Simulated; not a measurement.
# Layer-resolved density of states of Y₂C(OH)₂ MXene under Y₂CCl₂ MXene

The density of states of Y₂C(OH)₂ MXene under Y₂CCl₂ MXene, projected onto the atoms of each layer (PBE-D3(BJ), 18 × 18 k-points in the plane). Symbols along the top name the layers, the dashed line is the Fermi level. The brightest or darkest 1 % of values share one colour.

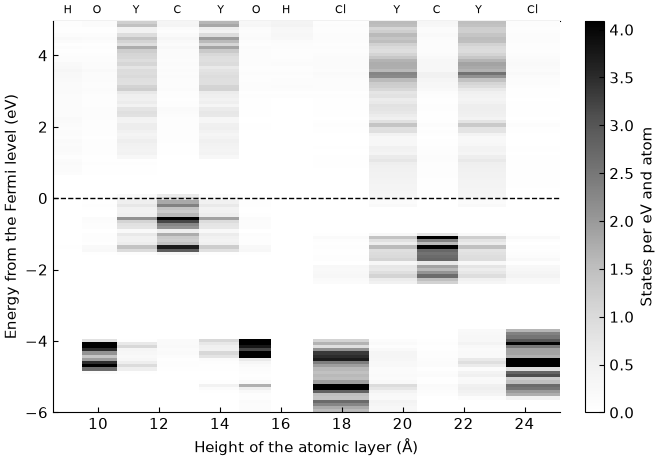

Within 1 eV of the Fermi level the C layer at 12.6 Å has the most states, 1.15 per eV and atom, and the H layer at 16.2 Å the fewest, 0.00. Both sheets share one cell in the plane, so at least one of them is strained.

Unless a measurement is named, the values are calculated.

Run time: 43 s on 4 threads of AMD EPYC 9R14 (Zen 4), shared host (SCF, bands and DOS, PBE-D3(BJ), Y2HCClO, 12 atoms, k-mesh 18×18×1, cutoff 420 eV).
